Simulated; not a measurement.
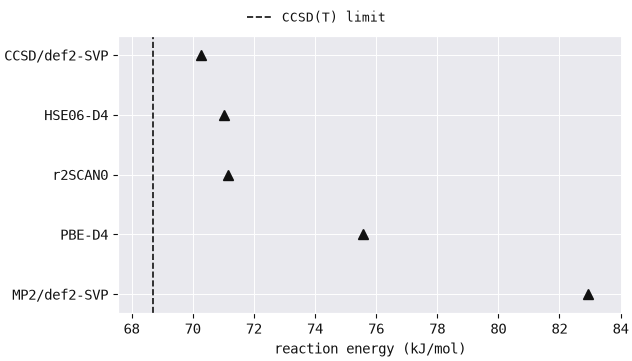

Electronic reaction energy of CH₃BCl₂ (CB(Cl)Cl) + H₂ ([H][H]) → CH₄BCl (CBCl) + HCl (Cl) (SMILES in brackets) at several levels (functionals in def2-TZVPP unless a basis is named), isolated molecules at PBE0-D4 triple-zeta geometries, minima by their frequencies, no zero-point or thermal terms. The line is frozen-core CCSD(T) at the basis limit (MP2 extrapolated from triple and quadruple zeta, plus CCSD(T) less MP2 in a smaller set). No dispersion term is added to r2SCAN0. The distance of CCSD/def2-SVP and MP2/def2-SVP to the limit includes basis error.

What do zero-point energy and temperature add?

Zero-point change 9.3 kJ/mol; at 298.15 K and 1 bar the CCSD(T) limit plus thermal terms gives an enthalpy of reaction of 75.8 and a free energy of 68.7 kJ/mol (harmonic PBE0-D4 modes, ideal gas).

Which level comes closest to the line (CCSD(T) limit), and which misses most?

Closest CCSD/def2-SVP (70.3 kJ/mol), against 68.7 kJ/mol; farthest MP2/def2-SVP (82.9 kJ/mol).
